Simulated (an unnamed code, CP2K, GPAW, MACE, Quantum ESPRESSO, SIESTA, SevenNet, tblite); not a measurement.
**GPAW runs on random packing of Ge3N4 (70 atoms)**

Aim: run random packing of Ge3N4 (70 atoms) in GPAW and see how near its forces come to a plane-wave reference.

Method: the method is named at each step, in GPAW 26.7.0.

### Step 1. The starting structure

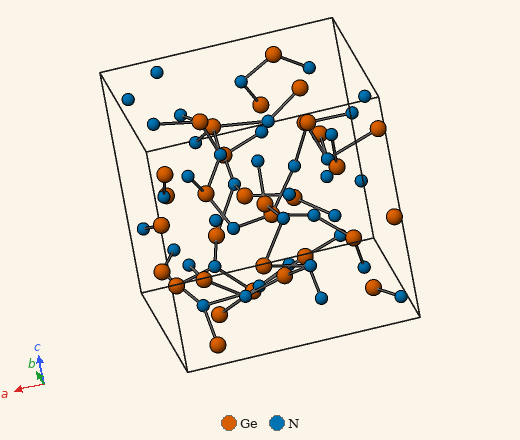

Start, viewed from a free direction; germanium orange, nitrogen blue. Bonds to atoms that aren't drawn are left out. Some periodic images of atoms are drawn too.

The cell holds 70 atoms: 30 Ge and 40 N. Its edges and angles: a = 9.946 Å, b = 9.946 Å, c = 9.946 Å, α = 90.0°, β = 90.0°, γ = 90.0°. 70 atoms (30 Ge, 40 N) packed at random in a cube at 4.62 g/cm³ and pushed apart as soft spheres, cations and anions kept from their own kind; a start for melting by ab initio MD, not an equilibrated structure. Then every atom was moved at random, 0.02 Å r.m.s. a Cartesian component.

The yardstick, on the same geometry:

| Item | Value |
| --- | --- |
| method | Kohn-Sham DFT, PBE, PAW, plane waves (unnamed code); cutoff 420 eV, Γ point, fermi-dirac smearing of 0.05 eV; PAW set soft_2 |
| r.m.s. force component | 1.148 eV/Å |
| longest force | 3.763 eV/Å |
| pressure | -5.514 GPa |
| SCF cycles | 13 |
| time | 11 s on 4 threads of Intel Xeon Platinum 8375C at 2.90GHz (Ice Lake), shared host |
| CPU time | 36 s |

### Step 2. PBE, LCAO dzp, h 0.18 Å

Method: Kohn-Sham DFT, PBE, PAW, atomic orbitals (dzp).

run.py reads:

```python
import numpy as np
from ase.io import read
from gpaw import GPAW, FermiDirac

atoms = read("structure.xyz")
atoms.calc = GPAW(
    mode="lcao",
    basis="dzp",
    h=0.18,
    xc="PBE",
    kpts={"size": (1, 1, 1), "gamma": True},
    occupations=FermiDirac(0.05),
    maxiter=200,
    symmetry={"point_group": False},
    txt="gpaw.txt",
)
energy = atoms.get_potential_energy(force_consistent=True)
forces = atoms.get_forces()
print(f"energy {energy:.6f} eV")
print("forces (eV/A)")
for i, (a, f) in enumerate(zip(atoms, forces)):
    print(f"{i:4d} {a.symbol:2s} {f[0]:10.5f} {f[1]:10.5f} {f[2]:10.5f}")
print(f"Fermi level {atoms.calc.get_fermi_level():.4f} eV")
for k in range(len(atoms.calc.get_ibz_k_points())):
    for s in range(atoms.calc.get_number_of_spins()):
        e = atoms.calc.get_eigenvalues(kpt=k, spin=s)
        n = np.searchsorted(e, atoms.calc.get_fermi_level())
        print(f"k {k} spin {s} levels about the Fermi level:", np.round(e[max(n - 6, 0):n], 4).tolist(), "|", np.round(e[n:n + 6], 4).tolist())
```

structure.xyz reads:

```xyz
70
Lattice="9.94600 0.00000 0.00000 0.00000 9.94600 0.00000 0.00000 0.00000 9.94600" Properties=species:S:1:pos:R:3 pbc="T T T"
Ge 4.22596 0.14163 6.41079
Ge 2.42951 5.58408 8.95180
Ge 4.37415 8.55744 3.12672
Ge 2.83262 2.91537 8.44933
Ge 0.16829 0.73481 8.29218
Ge 8.36787 0.99380 0.48536
Ge 7.44597 2.05882 4.80362
Ge 9.21387 4.03221 2.26819
Ge 6.85220 7.46766 4.60052
Ge 1.79993 3.42640 6.01295
Ge 6.27971 5.80061 8.08272
Ge 8.54292 6.27483 6.31750
Ge 8.69310 9.25028 2.99206
Ge 1.27836 6.42114 1.58818
Ge 9.10397 2.72610 6.77860
Ge 7.58184 4.73817 0.30803
Ge 6.44501 1.50344 2.25088
Ge 5.72452 4.03360 5.45717
Ge 1.55595 0.95412 1.38737
Ge 7.54265 7.86460 0.75192
Ge 3.91514 7.53181 7.85147
Ge 6.60106 1.46246 8.44147
Ge 6.38722 8.68773 7.29191
Ge 4.46864 5.84765 0.88659
Ge 3.77988 3.54446 2.41409
Ge 1.99746 8.52641 6.22530
Ge 2.69169 0.03491 8.94016
Ge 0.02675 1.93738 3.84652
Ge 4.52255 5.87291 3.65695
Ge 4.90358 8.51865 0.47621
N 3.59051 9.65896 1.88596
N 8.65610 1.04851 2.31294
N 7.29092 7.44766 8.26423
N 2.66463 6.90372 2.78468
N 9.32985 7.34771 9.51305
N 2.57383 1.05905 4.85166
N 1.51478 8.51407 8.57932
N 1.48404 9.64573 3.24986
N 8.16209 9.84395 7.20548
N 3.88352 4.05638 5.06321
N 2.26669 2.78667 3.26507
N 4.85494 1.59643 9.00988
N 9.49545 0.57438 5.20643
N 5.82647 4.02455 1.41571
N 6.26121 2.49396 6.67237
N 0.15078 8.17332 6.32367
N 4.04066 5.19669 7.98863
N 7.36660 3.78087 8.36280
N 8.20704 6.62006 2.02053
N 6.16185 6.35798 0.19783
N 3.54078 2.72491 0.76236
N 4.30702 9.32895 8.35046
N 7.20747 9.39012 4.78243
N 2.38744 1.48166 7.21433
N 3.13727 7.39595 0.45105
N 7.68130 9.37291 9.59699
[... 10 atom lines left out ...]
N 7.63236 2.99902 3.11837
N 1.51786 5.45031 6.66422
N 0.34155 2.13948 0.25223
N 6.38096 9.61291 2.50351
```

Started as:

```sh
$ OMP_NUM_THREADS=1 python run.py > output.txt
```

Output:

```text
energy -331.237218 eV
forces (eV/A)
   0 Ge   -0.43609    2.59247   -2.12752
   1 Ge   -2.37700   -0.68529   -0.41269
   2 Ge    0.09216    0.45388    0.90480
   3 Ge    1.84044    0.13224    2.26557
   4 Ge   -0.17377   -0.95690   -0.87447
   5 Ge    0.60389    1.49438   -1.69946
   6 Ge   -0.63659   -1.50089    1.82570
   7 Ge    1.04466    0.55346    0.25007
   8 Ge    1.55987    1.48900    1.02552
   9 Ge    0.38271    2.19295   -2.08482
  10 Ge   -1.38993   -1.22590   -0.22689
  11 Ge    2.24553    0.95195   -0.43174
  12 Ge   -0.43169   -1.77941    3.20122
  13 Ge   -0.85257   -0.02891   -0.27446
  14 Ge    0.34789    1.19833    1.75933
  15 Ge   -1.22318   -1.17448    0.91698
  16 Ge   -0.82627    2.24247   -0.77816
  17 Ge   -0.78270   -0.51623    1.03470
  18 Ge    1.90245    0.33163    1.17913
  19 Ge    1.25195   -1.59962   -0.86158
  20 Ge   -1.56969   -2.87214   -1.84619
  21 Ge    0.87012    1.25850   -0.88130
  22 Ge    2.67763    2.93593   -1.27128
  23 Ge    0.15872   -1.79707    0.30252
[...]
62 N    -1.33369    0.93596   -0.28347
  63 N     0.46271   -1.33734    0.06307
  64 N     0.58937    0.96295   -0.99549
  65 N    -0.65548   -0.70455    1.34536
  66 N    -1.08409    0.53041    0.49759
  67 N     0.68432   -0.62703   -0.76107
  68 N    -1.25792   -0.81316   -1.27725
  69 N     0.92758   -3.49716    0.34676
Fermi level 5.5281 eV
k 0 spin 0 levels about the Fermi level: [5.2685, 5.2974, 5.3567, 5.3707, 5.4819, 5.5164] | [5.5564, 5.5721, 5.6555, 5.6679, 5.7339, 5.7375]
```

gpaw.txt:

```text
Input parameters:
  mode=LCAO(),
  basis={'default': 'dzp'},
  h=0.18,
  kpts=MonkhorstPack(size=(1, 1, 1), gamma=True),
  maxiter=200,
  occupations=Occupations(name='fermi-dirac', width=0.05, fixmagmom=False),
  symmetry=Symmetry(point_group=False),
  xc=XC(name='PBE')
Unit cell  # Å
| periodic |        x |        y |        z |  lengths |    angles |
|----------|----------|----------|----------|----------|-----------|
|      yes | 9.946000 | 0.000000 | 0.000000 | 9.946000 | 90.000000 |
|      yes | 0.000000 | 9.946000 | 0.000000 | 9.946000 | 90.000000 |
|      yes | 0.000000 | 0.000000 | 9.946000 | 9.946000 | 90.000000 |
Number of symmetries: 1
Symmetry operations  # r_c * U_cc + t_c -> r_c
|   | kind |            matrix            |
|---|------|------------------------------|
| 0 |  E   |  1, 0, 0,  0, 1, 0,  0, 0, 1 |
BZ-sampling:
  Number of BZ points: 1
  Number of IBZ points: 1
  Monkhorst-Pack size: [1, 1, 1]
  Monkhorst-Pack shift: [0, 0, 0]
[... lines left out ...]
  Fermi-Dirac:
[... lines left out ...]
    Stencil: 6*3+1=19 point O(h^6) finite-difference Laplacian
xc functional:
  name: PBE with 2 nearest neighbor stencil
interpolation: tri-quintic # 5. degree polynomial
convergence criteria:
- Maximum [total energy] change in last 3 cyles: 0.0005 eV / valence electron
- Maximum integral of absolute [dens]ity change: 0.0001 electrons / valence electron
- Maximum integral of absolute [eigenst]ate change: 4e-08 eV^2 / valence electron
maximum number of iterations: 200
SCF iterations
|iter     |      energy | eigst |  dens |
|---------|-------------|-------|-------|
|iter:   1| -359.184147 |      c|       |
|iter:   2| -348.368968 |      c| -0.77 |
|iter:   3| -352.514271 |      c| -0.86 |
|iter:   4| -335.656516 |      c| -0.93 |
[...]
|iter:  10| -331.190286 |      c| -1.57 |
|iter:  11| -331.114146 |      c| -1.89 |
|iter:  12| -331.075267c|      c| -2.07 |
|iter:  13| -331.066866c|      c| -2.29 |
|iter:  14| -331.063631c|      c| -2.38 |
[...]
|iter:  27| -331.053555c|      c| -3.84 |
|iter:  28| -331.053641c|      c| -3.89 |
|iter:  29| -331.053611c|      c| -4.05c|
Converged in 29 steps
Energy contributions relative to reference atoms: (reference = -1772197.995744)
Energy contributions:
  Kinetic:         513.616044
  Coulomb:        -494.420293
  Zero:              9.645782
  External:          0.000000
  Xc:             -359.711537
  Entropy:          -0.367214
  Spinorbit:         0.000000
  ----------------------------
  Free energy:    -331.237218
  Extrapolated:   -331.053611
dipole moment: (-68.616079, 3.503000, -72.601000)  # |e|*Ang
Fermi level: 5.528
Eigenvalues  # (at kpt = [0.000, 0.000, 0.000])
| band index |      eig [eV] | occ [0-2] |
|------------|---------------|-----------|
|          0 |       -11.946 |     2.000 |
|        ... |               |           |
|        152 |         5.182 |     1.998 |
|        153 |         5.262 |     1.990 |
[...]
|        167 |         5.858 |     0.003 |
|        ... |               |           |
|        195 |         7.778 |     0.000 |
Gap: 0.040 eV
Transition (v -> c):
  (s=0, k=0, n=159, [0.00, 0.00, 0.00]) -> (s=0, k=0, n=160, [0.00, 0.00, 0.00])
No difference between direct/indirect transitions
```

Banners, paths, timers and routine set-up lines are dropped from the logs unmarked, and long logs keep their key lines alone; longer cuts are marked.

Against the reference:

| Item | Value |
| --- | --- |
| r.m.s. force component | 1.243 eV/Å |
| r.m.s. difference of force components | 264.1 meV/Å |
| longest difference of force vectors | 890.7 meV/Å |
| force difference over r.m.s. force | 23 % |
| slope of forces against the reference's | 1.059 |
| correlation of force components | 0.9787 |

Length of the force difference by element (eV/Å):

```csv
element,atoms,mean,most
Ge,30,0.44,0.89
N,40,0.40,0.84
```

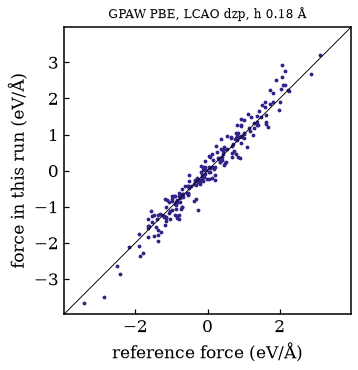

Force components against those of the reference; the line marks equality.

Local excerpt of 9 atoms (numbers count through the whole input) about Ge23, which bears the longest force; x, y, z are measured from there.

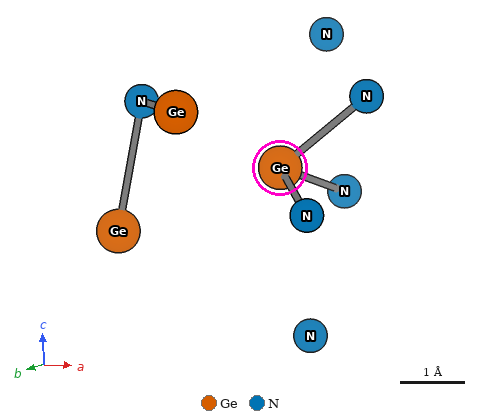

The atoms of the table, within 2.8 Å (arrows a, b, c point along x, y, z); some may hide others; the central atom is ringed.

```csv
atom,x,y,z,distance (Å),Fx,Fy,Fz (eV/Å)
Ge23,0.00,0.00,0.00,0.00,2.68,2.94,-1.27
N33,0.90,-1.24,0.97,1.82,2.75,-2.65,0.68
N60,-0.39,-1.51,-1.04,1.88,-1.26,-1.30,-0.11
N39,1.77,1.16,-0.09,2.12,-1.75,0.85,0.30
N52,-2.08,0.64,1.06,2.42,2.52,0.38,0.97
Ge1,-2.16,1.40,-0.88,2.72,-0.44,2.59,-2.13
N56,1.29,0.69,2.31,2.73,0.05,1.33,0.35
N53,0.82,0.70,-2.51,2.73,0.74,-0.12,-1.53
Ge21,-2.47,-1.16,0.56,2.79,-1.57,-2.87,-1.85
```

Atoms are counted from 1 here, from 0 in the log.

Forces lie 23 % from the reference's.

### Step 3. PBE, plane waves 550 eV

Method: Kohn-Sham DFT, PBE, PAW, plane waves.

Edit run.py of step 2 so:

```diff
@@ -2,3 +2,4 @@
 from ase.io import read
-from gpaw import GPAW, FermiDirac
+from gpaw import GPAW, FermiDirac, PW
+from ase.parallel import parprint as print
 
@@ -6,5 +7,3 @@
 atoms.calc = GPAW(
-    mode="lcao",
-    basis="dzp",
-    h=0.18,
+    mode=PW(550),
     xc="PBE",
@@ -14,2 +13,3 @@
     symmetry={"point_group": False},
+    nbands=366,
     txt="gpaw.txt",
@@ -22,2 +22,6 @@
     print(f"{i:4d} {a.symbol:2s} {f[0]:10.5f} {f[1]:10.5f} {f[2]:10.5f}")
+stress = -atoms.get_stress(voigt=False) * 160.21766
+print("stress (GPa, compression positive)")
+for row in stress:
+    print(" ".join(f"{x:10.4f}" for x in row))
 print(f"Fermi level {atoms.calc.get_fermi_level():.4f} eV")
```

structure.xyz is that of step 2.

Started as:

```sh
$ OMP_NUM_THREADS=1 mpirun -np 2 gpaw python run.py > output.txt
```

Output:

```text
energy -337.690495 eV
forces (eV/A)
   0 Ge   -0.58588    2.17672   -2.08838
   1 Ge   -1.96627   -0.71216   -0.55238
   2 Ge    0.06872    0.55530    0.91763
   3 Ge    1.75265   -0.08915    2.12685
   4 Ge   -0.15627   -0.86892   -0.76521
   5 Ge    0.57429    1.30391   -1.45314
   6 Ge   -0.54652   -1.24668    1.61642
   7 Ge    0.89299    0.44019    0.32356
   8 Ge    1.30056    1.52854    1.08549
   9 Ge    0.38324    2.23570   -1.90263
  10 Ge   -1.22665   -0.86848   -0.05008
  11 Ge    2.19223    0.68686   -0.50662
[...]
65 N    -0.69139   -0.80735    1.34151
  66 N    -1.00058    0.31681    0.63192
  67 N     0.64642   -0.78595   -0.75731
  68 N    -1.21858   -1.07397   -1.20627
  69 N     0.88167   -3.14125    0.30555
stress (GPa, compression positive)
  -15.1186    -0.7916     0.5295
   -0.7916   -14.3359    -0.6036
    0.5295    -0.6036   -12.5134
Fermi level 5.4825 eV
k 0 spin 0 levels about the Fermi level: [5.2219, 5.2508, 5.3105, 5.3232, 5.4353, 5.4694] | [5.5109, 5.5303, 5.6096, 5.6229, 5.6855, 5.688]
```

gpaw.txt:

```text
Input parameters:
  mode=PW(ecut=550.0),
  kpts=MonkhorstPack(size=(1, 1, 1), gamma=True),
  maxiter=200,
  nbands=366,
  occupations=Occupations(name='fermi-dirac', width=0.05, fixmagmom=False),
  symmetry=Symmetry(point_group=False),
  xc=XC(name='PBE')
[... lines left out ...]
  Converge bands: occupied
[... lines left out ...]
  Fermi-Dirac:
[... lines left out ...]
convergence criteria:
- Maximum [total energy] change in last 3 cyles: 0.0005 eV / valence electron
[... lines left out ...]
Converged in 30 steps
[... lines left out ...]
  Free energy:    -337.690495
[... lines left out ...]
Fermi level: 5.482
[... lines left out ...]
|------------|---------------|-----------|
|          0 |       -11.909 |     2.000 |
|        ... |               |           |
|        152 |         5.135 |     1.998 |
|        153 |         5.211 |     1.991 |
[...]
|        ... |               |           |
[...]
Gap: 0.041 eV
Transition (v -> c):
  (s=0, k=0, n=159, [0.00, 0.00, 0.00]) -> (s=0, k=0, n=160, [0.00, 0.00, 0.00])
No difference between direct/indirect transitions
Stress tensor  # eV/Ang^3
|         x |        y |         z |
|-----------|----------|-----------|
[...]
|  0.004941 | 0.089478 |  0.003768 |
| -0.003305 | 0.003768 |  0.078102 |
```

Compared with the plane-wave run:

| Property | Result |
| --- | --- |
| r.m.s. force component | 1.181 eV/Å |
| r.m.s. difference of force components | 100.7 meV/Å |
| longest difference of force vectors | 393.9 meV/Å |
| force difference over r.m.s. force | 8.767 % |
| slope of forces against the reference's | 1.025 |
| correlation of force components | 0.9967 |
| pressure | -13.99 GPa |
| pressure difference | -8.476 GPa |

This run lies far from the reference in forces at the same functional. Basis and potentials both differ; the latter hold 320 valence electrons against the reference's 620.

Against the first run (23 %), the force difference from the reference is 8.8 %.

The run ends at a pressure of -13.99 GPa, with forces up to 3.9 eV/Å.

### Step 4. PBE, LCAO sz(dzp), h 0.18 Å

Method: Kohn-Sham DFT, PBE, PAW, atomic orbitals (sz(dzp)).

Edit run.py of step 3 so:

```diff
@@ -2,4 +2,3 @@
 from ase.io import read
-from gpaw import GPAW, FermiDirac, PW
-from ase.parallel import parprint as print
+from gpaw import GPAW, FermiDirac
 
@@ -7,3 +6,5 @@
 atoms.calc = GPAW(
-    mode=PW(550),
+    mode="lcao",
+    basis="sz(dzp)",
+    h=0.18,
     xc="PBE",
@@ -13,3 +14,2 @@
     symmetry={"point_group": False},
-    nbands=366,
     txt="gpaw.txt",
@@ -22,6 +22,2 @@
     print(f"{i:4d} {a.symbol:2s} {f[0]:10.5f} {f[1]:10.5f} {f[2]:10.5f}")
-stress = -atoms.get_stress(voigt=False) * 160.21766
-print("stress (GPa, compression positive)")
-for row in stress:
-    print(" ".join(f"{x:10.4f}" for x in row))
 print(f"Fermi level {atoms.calc.get_fermi_level():.4f} eV")
```

structure.xyz is that of step 3.

Started as:

```sh
$ OMP_NUM_THREADS=1 python run.py > output.txt
```

Output:

```text
energy -294.783274 eV
forces (eV/A)
   0 Ge    0.07871    3.69551   -2.56014
   1 Ge   -3.54003   -0.44517   -0.15302
   2 Ge    0.41970    0.13949    1.29157
   3 Ge    2.59496    0.69211    3.00789
   4 Ge   -0.25499   -1.38992   -1.32155
   5 Ge    0.91143    2.36564   -2.07842
   6 Ge   -0.99492   -2.10921    2.61978
   7 Ge    1.06912    0.87149    0.51289
   8 Ge    2.11756    0.79355    0.92057
   9 Ge    0.91020    1.86370   -3.02566
  10 Ge   -1.99069   -1.80649   -0.89683
  11 Ge    2.97119    1.25336   -0.27003
[...]
65 N    -0.71681   -0.36464    1.49219
  66 N    -1.19314    1.12694   -0.22031
  67 N     0.57444    0.13089   -0.86713
  68 N    -1.58119    0.26178   -1.87820
  69 N     0.87383   -4.34988    0.69455
Fermi level 5.9903 eV
k 0 spin 0 levels about the Fermi level: [5.7482, 5.8441, 5.8563, 5.9657, 5.9839, 5.989] | [6.0341, 6.1086, 6.1264, 6.192, 6.232, 6.2923]
```

gpaw.txt:

```text
Input parameters:
  mode=LCAO(),
  basis={'default': 'sz(dzp)'},
  h=0.18,
  kpts=MonkhorstPack(size=(1, 1, 1), gamma=True),
  maxiter=200,
  occupations=Occupations(name='fermi-dirac', width=0.05, fixmagmom=False),
  symmetry=Symmetry(point_group=False),
  xc=XC(name='PBE')
[... lines left out ...]
  Fermi-Dirac:
[... lines left out ...]
convergence criteria:
- Maximum [total energy] change in last 3 cyles: 0.0005 eV / valence electron
[... lines left out ...]
Converged in 27 steps
[... lines left out ...]
  Free energy:    -294.783274
[... lines left out ...]
Fermi level: 5.990
[... lines left out ...]
|          0 |       -12.082 |     2.000 |
|        ... |               |           |
|        153 |         5.707 |     1.993 |
|        154 |         5.712 |     1.992 |
[...]
|        168 |         6.351 |     0.001 |
|        ... |               |           |
|        195 |         8.215 |     0.000 |
Gap: 0.045 eV
Transition (v -> c):
  (s=0, k=0, n=160, [0.00, 0.00, 0.00]) -> (s=0, k=0, n=161, [0.00, 0.00, 0.00])
No difference between direct/indirect transitions
```

Numbers from this run, and their distance from the reference:

- r.m.s. force component: 1.557 eV/Å
- r.m.s. difference of force components: 828.3 meV/Å
- longest difference of force vectors: 2257 meV/Å
- force difference over r.m.s. force: 72.14 %
- slope of forces against the reference's: 1.159
- correlation of force components: 0.8548

This is a coarse setting, run to see what it loses.

Against the first run (23 %), the force difference from the reference is 72 %, with 280 basis functions against 910: the smaller basis costs accuracy.

[end of part 1 of 2]

[Also dropped from logs without a mark: logging warnings of Python, and SIESTA's first energy breakdown and zero terms.]

[Logs are printed without paths, hosts, clocks, repeated set-up lines and the standing remarks that a program may print on its own settings, such as how far it seeks lower states.]

[Hosts, paths, dates, database ids (printed as entryN), source tags and the programs' standing remarks are cut or masked in the printed files.]

[This study's Quantum ESPRESSO runs used version 7.5.]
